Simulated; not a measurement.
## Band-structure calculation of CdP

The run: band-structure calculation of CdP (slab, 4 atoms in the cell). Method and program: DFT, LDA, all-electron LAPW, scalar-relativistic, no spin polarisation.

It belongs to a series of runs on one base structure; here: plane stretched by 0.92, LAPW. Figures and captions count atoms from 1; the log counts them from 0 in places.

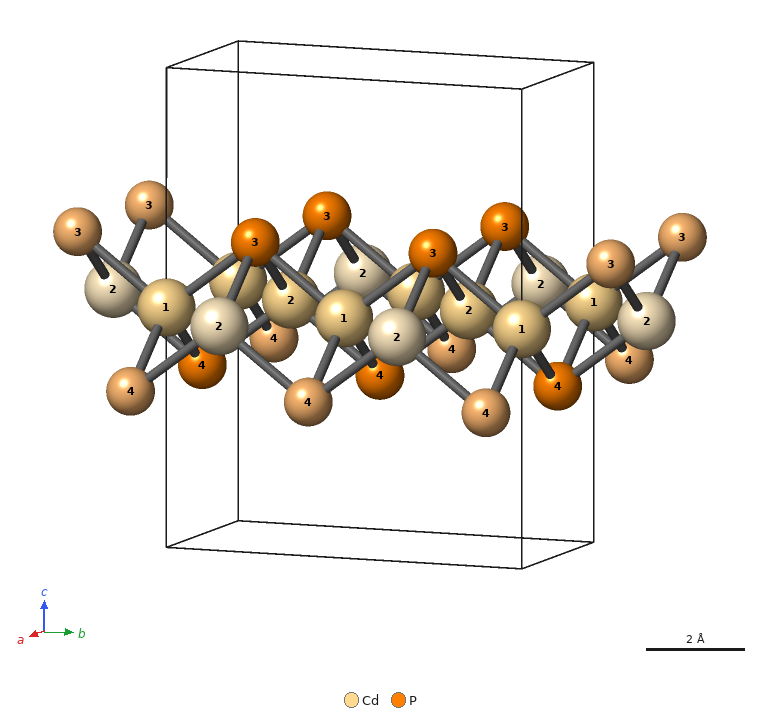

Fig. 1: The structure as given in the input (ball-and-stick view of the 1 × 2 repeat of the cell, with the vacuum cut short, seen slightly off an axis; neighbours outside the cell are drawn fainter; atoms are numbered from 1 in the order of the input). Near neighbours in the crystal (not all of them lie inside the picture): Cd has 4 P at 2.44 Å; P has 4 Cd at 2.44 Å.

Key numbers:

```json
{"quantity": "outcome", "value": "converged"}
{"quantity": "electrons in bands (core shells apart)", "value": "66"}
{"quantity": "free energy", "value": "−322753.3743 eV"}
{"quantity": "Fermi energy", "value": "−1.018 eV"}
{"quantity": "electronic character", "value": "metal"}
{"quantity": "largest force (length of the vector)", "value": "2.058 eV/Å"}
{"quantity": "hardware", "value": "2 threads of Arm Neoverse V2, 24 GiB of memory available, shared host"}
{"quantity": "wall time", "value": "73 s (CPU time 2.4 min)"}
{"quantity": "peak memory", "value": "0.63 GiB"}
```

Input file:
```yaml
crystal:
  lattice:
    - [3.9143006623, 0.0, 0.0]
    - [0.0, 3.9143006623, 0.0]
    - [0.0, 0.0, 18.9117]
  atoms:
    - { symbol: Cd, position: [0.0, 0.0, 0.5] }
    - { symbol: Cd, position: [0.5, 0.5, 0.5] }
    - { symbol: P, position: [0.0, 0.5, 0.5769818758] }
    - { symbol: P, position: [0.5, 0.0, 0.4230181242] }
kpoints:
  mp_grid: { grid: [9, 9, 1] }
  band_path:
    path:
      - [0.0, 0.0, 0.0]
      - [0.0, 0.5, 0.0]
      - [0.5, 0.5, 0.0]
      - [0.0, 0.0, 0.0]
      - [0.0, 0.0, 0.5]
      - [0.0, 0.5, 0.5]
      - [0.5, 0.5, 0.5]
      - [0.0, 0.0, 0.5]
      - [0.0, 0.5, 0.0]
    npoints: 8
scf:
  occupations: { method: fermi_dirac, width: 0.02 }
hamiltonian:
  xc: lda
  pseudopotentials: { kind: all_electron, lapw: { basis_error: 0.001 } }
output:
  forces: true
  stress: true
  eigenvalues: true
efield:
  axis: 3
  amplitude: 0
  dipole_correction: true
```

Launched with:
```bash
dft run input.yaml --threads 2 --pin off --max-ram 5120MiB --backend cpu --events-out ev --progress --plain --runs-dir out
```

What the program printed:
```
LAPW: plane waves up to 8.451 Å⁻¹, error target 1.0e-3 eV per atom; small_component_spin mean_spin; P in spheres of 1.069 Å, 13 of its electrons in bands, Dirac shells []; Cd in spheres of 1.370 Å, 20 of its electrons in bands, Dirac shells [] (how accurate: hamiltonian.pseudopotentials.lapw.basis_error, Limitations)
Engine: dft, aarch64-unknown-linux-gnu
Pseudopotentials: kind: all_electron
Pseudopotential: Cd, LAPW, valence charge 20, lapw/all_electron/scalar/gaussian/Cd, Koelling and Harmon's equation, gaussian nucleus
Pseudopotential: P, LAPW, valence charge 13, lapw/all_electron/scalar/gaussian/P, Koelling and Harmon's equation, gaussian nucleus
Functional definition: SPW92
  exchange = slater_x
  correlation = pw_c
Crystal: 4 atoms, lattice volume = 289.760 Å³
Basis set: ecut = 272.08605382800204 eV, 2971 PW (Γ), exchange–correlation at level 2
Bands: 40, of which v1, the nominal top of the filled ones, is band 33 counted from 1 (32 counted from 0)
Symmetry: 8 space group operations
k-points: 15 of 81
Non-local potential: Cd, projectors of the file, none
Non-local potential: P, projectors of the file, none
Initial density: superposition of atomic densities (neutral atoms: chi_scale 0, normalization atom)
Initial wavefunctions: plane waves of lowest kinetic energy (no species holds an atomic orbital)
Functional: x = slater, c = lda
iter 1 solved again at ethr=2.86e-3 eV; its pass at ethr=1.00e-1 eV (dr2=1.89e0 eV) is discarded
SCF iter   1: F=—  HF=-322754.372983 eV  |F-HF|=—  |Δ(HF+E_count)|=         —  Δρ=1.74e-2  dr2=1.88e0  ethr=2.86e-3  p=0.000 e·Å  D=4.22e-15 V/Å  ΔV_dip=-0.00 eV  dr2_dipole=2.42e-12  V_vac-E_F(+/−)=6.08/6.08 eV  ⟨swp⟩=3.0  Hψ=4044  notcnv=0
efield: sawtooth ramp at fractional position 0.9500 (placed from the atoms, in the widest stretch of the axis that holds none; the zero of the levels goes with the place), width 0.1000; the density the first Hamiltonian is built on has a dipole p = 0.000 e·Å; the dipole correction subtracts the counter field D = 2.74e-14 V/Å, which shifts the + side's vacuum level by -0.00 eV against the − side's; the planar-averaged density in the ramp window peaks in size at 2.1e-7 e/Å³
preconditioner: auto → LDOS  [metal: Δε(μ)=0.004 eV  Ē_g=11.132 eV  σ=0.020 eV  W_gap=0.05  n_scr=48 (ndim 8)  ℏωp=12.7 eV  f_vac=0.690  D(μ)=5.43/eV (n_scr^D=30)  β→1.0]
SCF iter   2: F=—  HF=-322753.613074 eV  |F-HF|=—  |Δ(HF+E_count)|=   7.60e-1  Δρ=1.12e-2  dr2=9.09e-1  ethr=2.84e-3  p=-0.000 e·Å  D=-2.13e-7 V/Å  ΔV_dip=0.00 eV  dr2_dipole=4.15e-11  V_vac-E_F(+/−)=5.85/5.85 eV  ⟨swp⟩=2.3  Hψ=1740  notcnv=0
SCF iter   3: F=—  HF=-322753.511648 eV  |F-HF|=—  |Δ(HF+E_count)|=   1.01e-1  Δρ=5.21e-3  dr2=1.08e-1  ethr=1.38e-3  p=-0.000 e·Å  D=-2.96e-7 V/Å  ΔV_dip=0.00 eV  dr2_dipole=1.13e-11  V_vac-E_F(+/−)=5.83/5.83 eV  ⟨swp⟩=3.0  Hψ=1856  notcnv=0
SCF iter   4: F=—  HF=-322753.384073 eV  |F-HF|=—  |Δ(HF+E_count)|=   1.28e-1  Δρ=2.39e-3  dr2=3.40e-2  ethr=1.64e-4  p=-0.000 e·Å  D=-3.29e-7 V/Å  ΔV_dip=0.00 eV  dr2_dipole=7.70e-14  V_vac-E_F(+/−)=5.73/5.73 eV  ⟨swp⟩=3.1  Hψ=1867  notcnv=0  defer=1
iter 5 solved again at ethr=1.17e-6 eV; its pass at ethr=5.15e-5 eV (dr2=7.74e-4 eV) is discarded
SCF iter   5: F=—  HF=-322753.374377 eV  |F-HF|=—  |Δ(HF+E_count)|=         —  Δρ=4.09e-4  dr2=7.63e-4  ethr=1.17e-6  p=-0.000 e·Å  D=-1.11e-7 V/Å  ΔV_dip=0.00 eV  dr2_dipole=5.16e-13  V_vac-E_F(+/−)=5.72/5.72 eV  ⟨swp⟩=2.5  Hψ=3070  notcnv=0  defer=1
the basis was enlarged: its passes take 2.6 MiB over the memory plan, 2 of 2 planned eigensolver slots
SCF iter   6: F=—  HF=-322753.374272 eV  |F-HF|=—  |Δ(HF+E_count)|=   1.04e-4  Δρ=1.30e-4  dr2=3.57e-5  ethr=1.16e-6  p=-0.000 e·Å  D=-2.83e-8 V/Å  ΔV_dip=0.00 eV  dr2_dipole=1.61e-14  V_vac-E_F(+/−)=5.73/5.73 eV  ⟨swp⟩=3.1  Hψ=1725  notcnv=0
SCF iter   7: F=—  HF=-322753.374293 eV  |F-HF|=—  |Δ(HF+E_count)|=   2.14e-5  Δρ=1.96e-5  dr2=5.01e-6  ethr=5.40e-8  p=-0.000 e·Å  D=-1.03e-8 V/Å  ΔV_dip=0.00 eV  dr2_dipole=1.45e-13  V_vac-E_F(+/−)=5.74/5.74 eV  ⟨swp⟩=3.0  Hψ=1738  notcnv=0
SCF iter   8: F=—  HF=-322753.374295 eV  |F-HF|=—  |Δ(HF+E_count)|=   1.11e-6  Δρ=7.60e-6  dr2=4.65e-7  ethr=7.60e-9  p=-0.000 e·Å  D=-6.23e-9 V/Å  ΔV_dip=0.00 eV  dr2_dipole=7.16e-16  V_vac-E_F(+/−)=5.74/5.74 eV  ⟨swp⟩=3.0  Hψ=1739  notcnv=0
SCF iter   9: F=-322753.374295 eV  HF=-322753.374295 eV  |F-HF|=3.88e-8  |Δ(HF+E_count)|=   6.54e-7  Δρ=1.51e-6  dr2=6.31e-9  ethr=7.05e-10  p=-0.000 e·Å  D=-3.63e-9 V/Å  ΔV_dip=0.00 eV  dr2_dipole=4.34e-14  V_vac-E_F(+/−)=5.74/5.74 eV  ⟨swp⟩=3.0  Hψ=1823  notcnv=0
SCF 1 converged in 9 iterations: F = -322753.374295 eV  dr2 = 6.31e-9
NSCF: frozen V_eff on 65 k-points
efield: sawtooth ramp at fractional position 0.9500 (kept from the solve that this one continues, or follows in the run), width 0.1000; the density the first Hamiltonian is built on has a dipole p = -0.000 e·Å; the dipole correction subtracts the counter field D = -3.63e-9 V/Å, which shifts the + side's vacuum level by +0.00 eV against the − side's; the planar-averaged density in the ramp window peaks in size at 3.0e-8 e/Å³
SCF converged after 9 iterations
Free energy (F): -322753.374295 eV
Harris-Foulkes:  -322753.374295 eV  (|F-HF|=3.88e-8)
Internal energy: -322753.368897 eV  (E = F + TS)
E sigma→0 (E₀):  -322753.371596 eV
Entropy (-TS):   -0.005399 eV (-1.350 meV/atom)
Fermi energy:    -1.017624 eV
Dipole field:    D = -0.000000 V/Å  (p = -0.000000 e·Å, saw-weighted, corrected)
Work function:   Φ+ = 5.7438 eV   Φ− = 5.7438 eV
Levels:          The Fermi level and band energies are counted from a zero that moves with the ramp; work functions are not
--- Per-component energies (eV) ---
  E_band       = -3570.664803
  E_kinetic    = 337212.814241
  E_xc         = -9346.968535
  E_efield     = 0.000000  (sawtooth field / dipole correction)
  E_electrostatic = -650619.214602  (all electrons and nuclei)
  E_smearing   = -0.005399  (= −TS)
  E_closure    = 0.000000  (closes the sum)
  E_atoms      = -322741.640140  (free atoms, spherical and without spin; not in F)
  Σ components = -322753.374295   (vs F -322753.374295, Δ=0.00e0)
  Basis errors (estimates in eV, not in F): energy 4.4e-4 per atom: plane waves 4.1e-4 (2.5e-4 summed), levels above the bands 1.2e-139, relativity 3.5e-9, radial functions 2.9e-5, core shells 7.3e-7; eigenvalues (radial functions only) 1.1e-6; not estimated: angular momenta, meshes, grids; target (lapw.basis_error) 1.0e-3; muffin-tin radii P 1.069 Å, Cd 1.370 Å
--- Forces (eV/Å), atoms counted from 1 ---
  atom   1  Cd    -0.00000000     0.00000000    -0.00000058
  atom   2  Cd     0.00000000     0.00000000    -0.00000058
  atom   3  P      0.00000000    -0.00000000     2.05838870
  atom   4  P     -0.00000000     0.00000000    -2.05838782
  max |Σ_I F_I| component: 2.91e-7 eV/Å
--- Stress (GPa, compression-positive) ---
        5.617998       0.000000       0.000000
        0.000000       5.617998       0.000000
        0.000000       0.000000       3.315073
  P = ⅓ Tr σ = 4.8504 GPa (48.504 kbar)
--- Band table (eV; the first three rows and the last of 15) ---
  k-point 0: bands = ["-167.8761", "-167.8761", "-119.2322", "-119.2322", "-119.2204", "-119.2204", "-119.2204", "-119.2204", "-103.5896", "-103.5763", "-64.8047", "-64.8047", "-64.7196", "-64.7196", "-64.7040", "-64.6876", "-13.1893", "-12.7256", "-11.2297", "-10.6105", "-10.6105", "-10.4506", "-9.5804", "-9.5804", "-9.3057", "-9.1633", "-9.1427", "-8.4393", "-3.8642", "-2.8879", "-2.8879", "-0.8428", "0.1264", "0.1264", "2.0420", "2.2917", "2.5518", "4.2829", "4.5115", "4.5509"]
  k-point 1: bands = ["-167.8761", "-167.8761", "-119.2322", "-119.2322", "-119.2204", "-119.2204", "-119.2204", "-119.2204", "-103.5892", "-103.5767", "-64.8023", "-64.8022", "-64.7223", "-64.7221", "-64.7035", "-64.6881", "-13.1106", "-12.6847", "-11.1769", "-10.6067", "-10.5769", "-10.3746", "-9.7902", "-9.6157", "-9.3323", "-9.1933", "-8.8807", "-8.5785", "-3.8916", "-3.5377", "-2.7097", "-0.8152", "-0.4038", "0.1057", "2.4006", "2.4468", "3.2386", "4.3837", "4.5828", "4.7196"]
  k-point 2: bands = ["-167.8761", "-167.8761", "-119.2322", "-119.2322", "-119.2204", "-119.2204", "-119.2204", "-119.2204", "-103.5881", "-103.5779", "-64.7952", "-64.7948", "-64.7299", "-64.7296", "-64.7021", "-64.6895", "-12.9040", "-12.5806", "-11.0202", "-10.5256", "-10.4788", "-10.1982", "-10.0222", "-9.7188", "-9.4118", "-9.3362", "-8.9345", "-8.4712", "-4.7432", "-4.0427", "-2.2436", "-1.2000", "-0.8241", "0.0258", "2.5205", "2.9125", "3.9783", "4.8285", "5.0004", "5.3788"]
  k-point 14: bands = ["-167.8761", "-167.8761", "-119.2322", "-119.2322", "-119.2204", "-119.2204", "-119.2204", "-119.2204", "-103.5831", "-103.5827", "-64.8135", "-64.8110", "-64.7149", "-64.7124", "-64.6960", "-64.6955", "-12.3216", "-12.3101", "-10.9225", "-10.8524", "-10.0425", "-9.9623", "-9.5160", "-9.4776", "-9.4164", "-9.3754", "-8.6265", "-8.4037", "-4.8404", "-4.7948", "-3.6097", "-3.0783", "-2.9286", "-2.5675", "3.1811", "3.3297", "4.0867", "4.2030", "6.4367", "7.2990"]
```

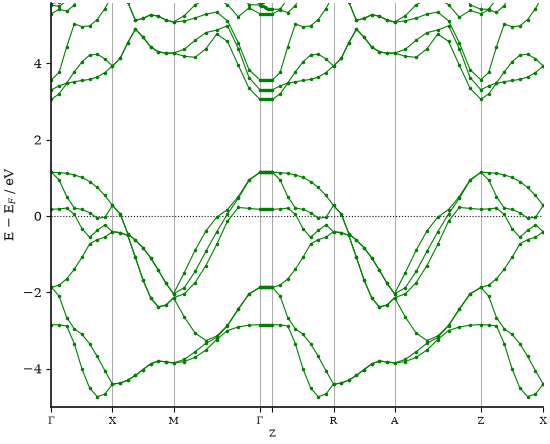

Fig. 2: Band structure along Γ–X–M–Γ–Z–R–A–Z–X, with energies from the Fermi level. Bands cross the Fermi level: a metal at this level of theory.

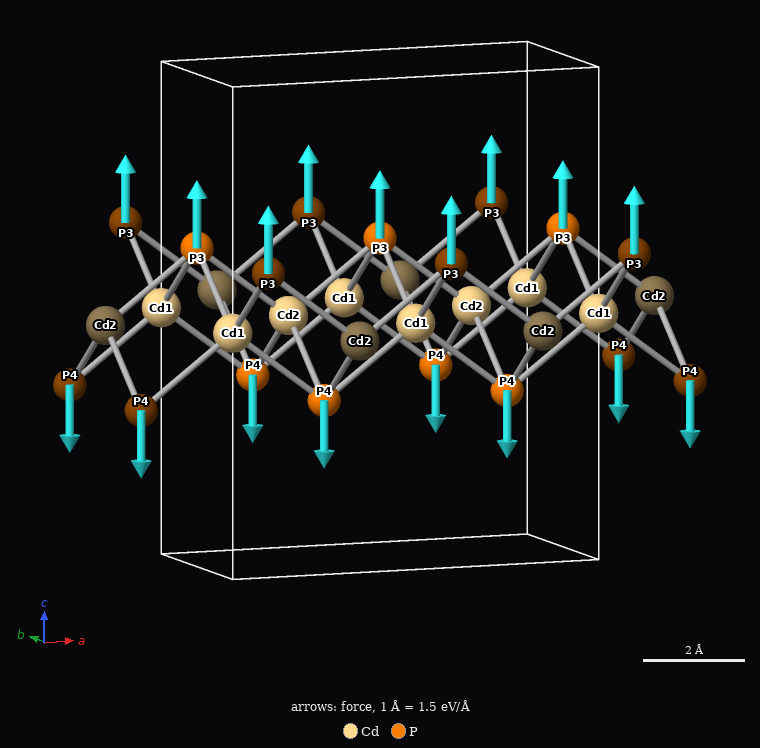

Fig. 3: Forces on the atoms as teal arrows (ball-and-stick view of the 2 × 1 repeat of the cell, with the vacuum cut short, seen slightly off an axis; neighbours outside the cell are drawn fainter; atoms are numbered from 1 in the order of the input). The largest act on P3, P4 (2.06 eV/Å). The geometry is not a stationary point of this energy.
